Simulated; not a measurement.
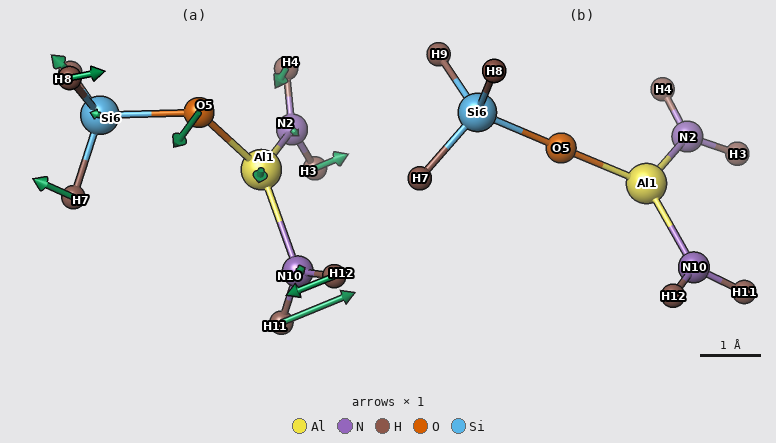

The structure of AlSiN2H7O before (left) and after (right) a relaxation, at one scale. The green arrows give the displacements, at their true length.

Style: ball-and-stick. Shown from a free direction.

The run prepares the start of a later molecular dynamics calculation, from a guessed geometry.

Computed with RKS PBE0/6-31G. Set-up: no spin polarisation; force threshold 0.02 eV/Å; at most 40 steps.

> Summarise the run.

H11 moves most after the best rigid fit: 1.37 Å. Largest moves by element: H 1.37 Å, O 0.97 Å, Al 0.35 Å, Si 0.19 Å, N 0.18 Å. Some distances before and after: Al1–N10 1.920 → 1.789 Å, Al1–O5 1.780 → 1.709 Å, N10–H11 1.060 → 1.009 Å, Si6–H7 1.460 → 1.508 Å. Among the angles between lasting bonds that change: Al1–O5–Si6 125.0° → 179.6°, H11–N10–H12 120.0° → 111.9°, Al1–N10–H11 120.0° → 124.7°. Among other motions, groups turn about Al1–N10 by about 65°. Over 12 accepted moves (13 points after the start) the energy falls by 1.236 eV. The largest force component goes from 2 to 0.014 eV/Å. The line search rejected the trial step at point 10 of the run, counted from 0. The forces were under the threshold at step 9 (counted from 0), but the run went on from there.

Limits of the set-up: the basis has no polarisation functions, which atoms past neon need.

Run time: the PBE0/6-31G relaxation behind this (12 atoms in its input) took 69 s (wall time) on one thread of Arm Neoverse V1, with a peak memory of 0.17 GiB. Command: `dft run input.yaml --threads 1 --pin off --max-ram 2048MiB --backend cpu --events-out ev --progress --plain --runs-dir out`. The host was shared, so the time is rough. The program was a development build.
